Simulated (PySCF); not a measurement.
# Geometry relaxation, with input and output: C₃H₉Si (charge +1)

System: C₃H₉Si, charge +1.
Method: PBE0-D3(BJ)/def2-SVP geometry optimisation, gas phase (PySCF 2.14.0).

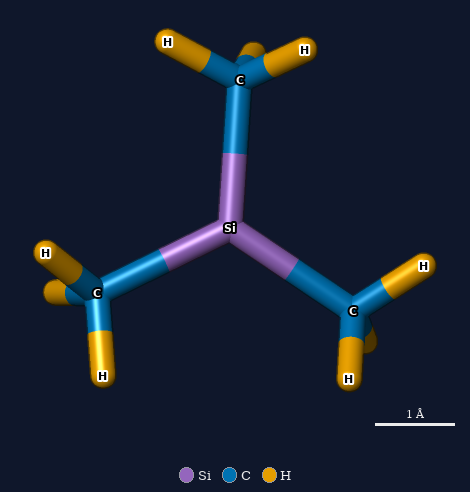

*The input geometry (stick view, seen on its broad side).*

Bond lengths as drawn: C–H 1.09 Å and C–Si 1.88 Å.

Input:
```
{"job": {"xc": "PBE0", "basis": "def2-SVP", "d3": "d3bj", "grid": 1, "kind": "geom"}, "charge": 1, "multiplicity": 1}
Si    -1.445967     0.007929     0.057536
C     -1.546365    -0.995365    -1.528885
C     -1.399323    -0.862016     1.723030
C     -1.458088     1.886067    -0.018719
H     -0.925741    -1.890717    -1.483023
H     -2.567831    -1.327377    -1.715828
H     -1.231694    -0.417391    -2.398437
H     -1.133448    -1.915243     1.629566
H     -2.371238    -0.817976     2.214625
H     -0.682353    -0.399474     2.401647
H     -0.816361     2.263134    -0.815374
H     -1.124509     2.337089     0.916309
H     -2.461745     2.262360    -0.217289
```

The first line tells a small driver script what to run in PySCF; the rest is the geometry in Å.

Run on 1 CPU thread, shared host.

Launch command:
```bash
OMP_NUM_THREADS=1 python <driver script> task.json out
```

Log:
```
step   0  E = -408.52919511  max force = 0.020513
step   1  E = -408.53060564  max force = 0.011237
step   2  E = -408.53313256  max force = 0.005439
step   3  E = -408.53402004  max force = 0.000908
step   4  E = -408.53403900  max force = 0.000295
step   5  E = -408.53404903  max force = 0.000425
optimisation converged
```

Trajectory as extended XYZ (Å, eV, eV/Å), 6 frames, from step=0 to step=5:
```
13
Properties=species:S:1:pos:R:3:forces:R:3 step=0 energy=-11116.64563
Si   -1.4460    0.0079    0.0575   -0.1529   0.0120   0.0089
C    -1.5464   -0.9954   -1.5289    0.3842   0.7060   0.7863
C    -1.3993   -0.8620    1.7230    0.2536   0.2709  -1.0548
C    -1.4581    1.8861   -0.0187    0.3100  -1.0467   0.2569
H    -0.9257   -1.8907   -1.4830    0.2060  -0.3625   0.2028
H    -2.5678   -1.3274   -1.7158   -0.5583  -0.1226   0.0658
H    -1.2317   -0.4174   -2.3984    0.0631   0.3352  -0.2153
H    -1.1335   -1.9152    1.6296    0.0428  -0.3527  -0.1923
H    -2.3712   -0.8180    2.2146   -0.5412   0.1579   0.1370
H    -0.6824   -0.3995    2.4017    0.2566   0.3651   0.1976
H    -0.8164    2.2631   -0.8154    0.2159  -0.0004  -0.4301
H    -1.1245    2.3371    0.9163    0.0747   0.0100   0.3935
H    -2.4617    2.2624   -0.2173   -0.5545   0.0279  -0.1563
13
Properties=species:S:1:pos:R:3:forces:R:3 step=1 energy=-11116.68401
Si   -1.4354    0.0081    0.0566   -0.0510  -0.0129   0.0098
C    -1.5370    0.2665   -1.7612   -0.0018  -0.5376   0.1743
C    -1.4381   -1.6969    0.7462    0.0123   0.4720   0.3666
C    -1.3962    1.4561    1.1896   -0.0294   0.0950  -0.5778
H    -0.9476   -0.5638   -2.1941   -0.0557   0.1263  -0.1696
H    -2.5861    0.0760   -2.0672    0.0422   0.0090   0.0136
H    -1.2177    1.2230   -2.1909    0.0406   0.1383   0.1902
H    -1.2111   -2.5494    0.0970    0.0171   0.0867  -0.2257
H    -2.4333   -1.8539    1.2102    0.0458  -0.0246  -0.0090
H    -0.7247   -1.6567    1.5915   -0.0524  -0.2019  -0.0121
H    -0.7480    2.1932    0.6784   -0.0415   0.0875   0.1883
H    -1.0774    1.3261    2.2296    0.0271  -0.2373   0.0329
H    -2.4118    1.9019    1.1799    0.0467  -0.0005   0.0186
13
Properties=species:S:1:pos:R:3:forces:R:3 step=2 energy=-11116.75277
Si   -1.4315    0.0076    0.0558   -0.0076   0.0025  -0.0007
C    -1.5365    0.2419   -1.7528    0.0387  -0.2797  -0.0519
C    -1.4364   -1.6758    0.7634    0.0453   0.0997   0.2532
C    -1.3964    1.4600    1.1628    0.0286   0.1772  -0.2193
H    -0.9416   -0.5568   -2.2309   -0.0301   0.0774  -0.0776
H    -2.5852    0.0574   -2.0588    0.0005   0.0242  -0.0044
H    -1.2274    1.2235   -2.1351   -0.0095   0.0641   0.0917
H    -1.2228   -2.4996    0.0706   -0.0164   0.0456  -0.0977
H    -2.4302   -1.8426    1.2240    0.0076  -0.0292  -0.0150
H    -0.7172   -1.6880    1.6027   -0.0293  -0.1021  -0.0242
H    -0.7394    2.2189    0.7003   -0.0230   0.0298   0.1042
H    -1.0897    1.2769    2.2006   -0.0129  -0.1097   0.0104
H    -2.4103    1.9066    1.1627    0.0081   0.0001   0.0313
13
Properties=species:S:1:pos:R:3:forces:R:3 step=3 energy=-11116.77692
Si   -1.4208    0.0083    0.0555    0.0143  -0.0033  -0.0038
C    -1.5332    0.2145   -1.7569    0.0139  -0.0266  -0.0293
C    -1.4324   -1.6661    0.7870    0.0117  -0.0151   0.0467
C    -1.3937    1.4779    1.1420    0.0095   0.0450  -0.0133
H    -0.9324   -0.5465   -2.2816    0.0129   0.0087   0.0100
H    -2.5834    0.0353   -2.0594   -0.0162   0.0160   0.0100
H    -1.2464    1.2210   -2.0930   -0.0174   0.0112  -0.0040
H    -1.2427   -2.4606    0.0518   -0.0133  -0.0047  -0.0062
H    -2.4266   -1.8400    1.2425   -0.0147   0.0014  -0.0168
H    -0.7075   -1.7368    1.6156    0.0130   0.0022  -0.0149
H    -0.7271    2.2568    0.7350    0.0138  -0.0153   0.0030
H    -1.1105    1.2430    2.1775   -0.0136  -0.0030   0.0094
H    -2.4076    1.9232    1.1494   -0.0140  -0.0164   0.0093
13
Properties=species:S:1:pos:R:3:forces:R:3 step=4 energy=-11116.77744
Si   -1.4174    0.0076    0.0550    0.0068   0.0008   0.0008
C    -1.5323    0.2138   -1.7578    0.0039  -0.0037  -0.0121
C    -1.4316   -1.6663    0.7896    0.0034  -0.0123   0.0080
C    -1.3931    1.4788    1.1403    0.0033   0.0152   0.0047
H    -0.9282   -0.5427   -2.2850    0.0053   0.0044   0.0040
H    -2.5836    0.0329   -2.0568   -0.0044   0.0020   0.0070
H    -1.2526    1.2232   -2.0919   -0.0091   0.0014  -0.0019
H    -1.2483   -2.4607    0.0524   -0.0067  -0.0032   0.0009
H    -2.4268   -1.8364    1.2449   -0.0038   0.0055  -0.0061
H    -0.7037   -1.7405    1.6150    0.0062   0.0027  -0.0086
H    -0.7228    2.2566    0.7378    0.0061  -0.0077   0.0014
H    -1.1163    1.2415    2.1773   -0.0072   0.0024   0.0026
H    -2.4080    1.9221    1.1447   -0.0038  -0.0073  -0.0009
13
Properties=species:S:1:pos:R:3:forces:R:3 step=5 energy=-11116.77771
Si   -1.4127    0.0080    0.0554   -0.0013  -0.0025  -0.0012
C    -1.5312    0.2126   -1.7578   -0.0038   0.0218   0.0065
C    -1.4308   -1.6665    0.7896   -0.0021  -0.0017  -0.0169
C    -1.3921    1.4803    1.1403   -0.0026  -0.0163   0.0119
H    -0.9221   -0.5387   -2.2863   -0.0009  -0.0001  -0.0019
H    -2.5830    0.0255   -2.0515    0.0035  -0.0107   0.0009
H    -1.2618    1.2248   -2.0924   -0.0005  -0.0033  -0.0019
H    -1.2569   -2.4616    0.0506    0.0003   0.0017   0.0027
H    -2.4262   -1.8301    1.2469    0.0047   0.0047   0.0087
H    -0.6984   -1.7451    1.6103   -0.0007  -0.0025   0.0023
H    -0.7165    2.2559    0.7429   -0.0003   0.0022   0.0004
H    -1.1250    1.2425    2.1799    0.0002   0.0021  -0.0022
H    -2.4077    1.9225    1.1375    0.0037   0.0045  -0.0092
```

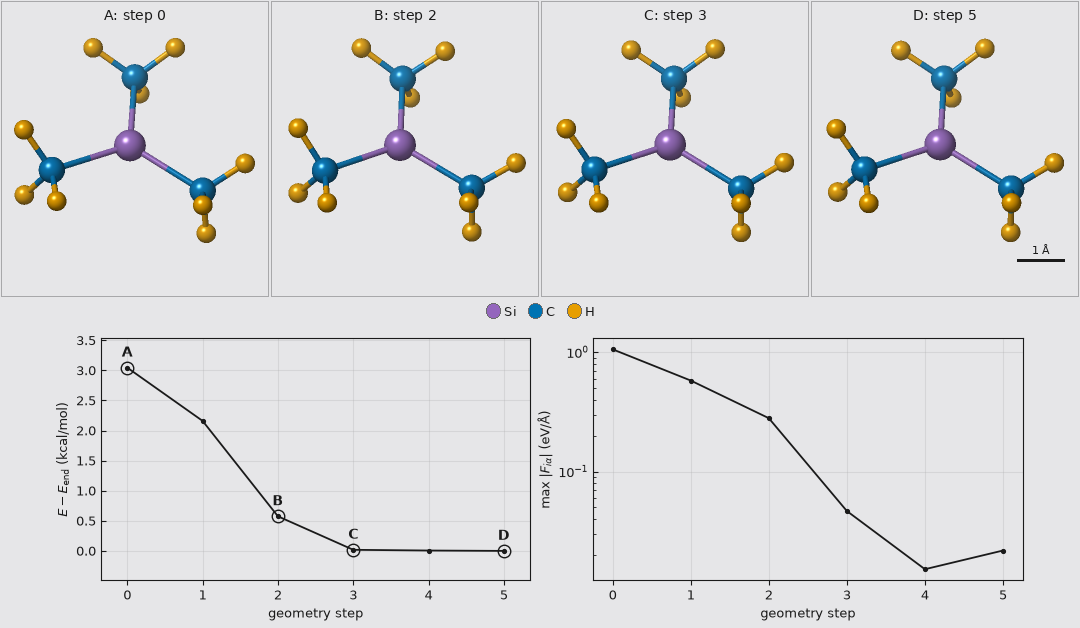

*Frames of the relaxation (ball-and-stick view, seen at a tilt) above the curves, on which the letters mark them (steps are counted from 0).*

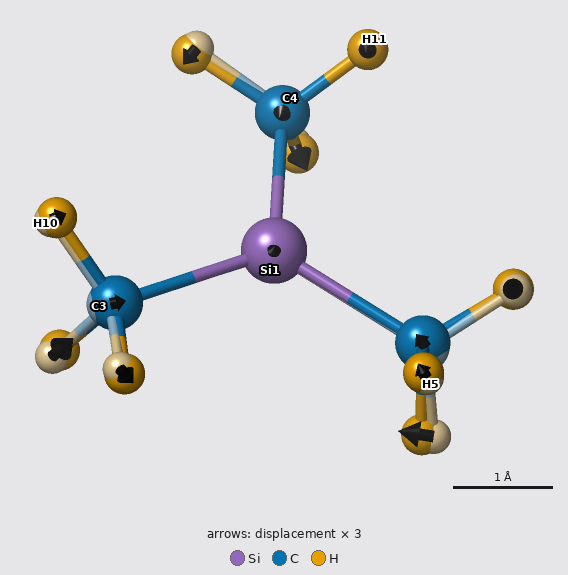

*Start (faint) and end (solid) with the displacements as black arrows, magnified 3 times (ball-and-stick view, seen at a tilt). The two geometries are laid on each other by the best rigid fit.*

The largest moves after the best rigid fit, 0.12 Å, are those of H6, H9 and H13. Largest moves by element: H 0.12 Å, C 0.06 Å, Si 0.03 Å. Among the contacts that change: Si1–C2 1.880 → 1.828 Å, C2–H6 1.090 → 1.108 Å, C2–H5 1.090 → 1.102 Å. Among the angles that change: Si1–C3–H9 111.0° → 108.1°, H8–C3–H10 107.6° → 110.1°. Over 5 geometry steps the energy falls by 3.05 kcal/mol. The largest force component goes from 1.1 to 0.022 eV/Å. (Atoms are counted from 1 in the order of the input.)

Summary:

```json
{"quantity": "outcome", "value": "converged"}
{"quantity": "total energy", "value": "−408.534049 hartree"}
{"quantity": "point group", "value": "C1"}
{"quantity": "wall time", "value": "26 s"}
{"quantity": "peak memory", "value": "0.51 GiB"}
```

Hardware used: one thread of Intel Xeon Platinum 8259CL. The machine was shared with other jobs.
